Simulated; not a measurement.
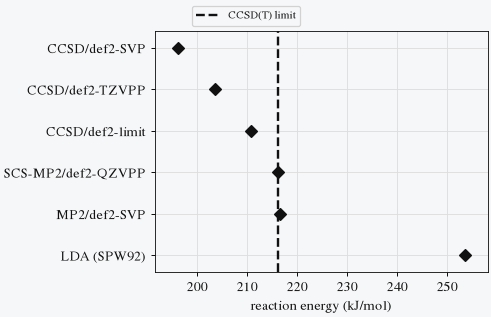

Electronic reaction energy of CH₇ClOSi₂ (O[SiH2][SiH2]CCl) → CH₅ClOSi (O[SiH2]CCl) + SiH₂ ([SiH2]) [singlet] (SMILES in brackets) at several levels (functionals in def2-TZVPP unless a basis is named), isolated molecules at PBE0-D4 triple-zeta geometries, minima by their frequencies, no zero-point or thermal terms. The line is frozen-core CCSD(T) at the basis limit (MP2 extrapolated from triple and quadruple zeta, plus CCSD(T) less MP2 in a smaller set). The distance of CCSD/def2-SVP, CCSD/def2-TZVPP, SCS-MP2/def2-QZVPP and MP2/def2-SVP to the limit includes basis error. The limit lies 7.1 kJ/mol from CCSD(T)/def2-TZVPP, so the line itself is uncertain by a part of that.

What do zero-point energy and temperature add?

Zero-point change −13.8 kJ/mol; at 298.15 K and 1 bar the CCSD(T) limit plus thermal terms gives an enthalpy of reaction of 205.2 and a free energy of 164.8 kJ/mol (harmonic PBE0-D4 modes, ideal gas).

Give the values.

```tsv
level	kJ/mol	less CCSD(T) limit
CCSD/def2-SVP	196.1	−20.2
CCSD/def2-TZVPP	203.7	−12.7
CCSD/def2-limit	210.8	−5.5
SCS-MP2/def2-QZVPP	216.2	−0.2
MP2/def2-SVP	216.6	0.3
LDA (SPW92)	253.6	37.3
CCSD(T) limit	216.3	0.0
```

Known limits of this run: one conformer of each flexible molecule.
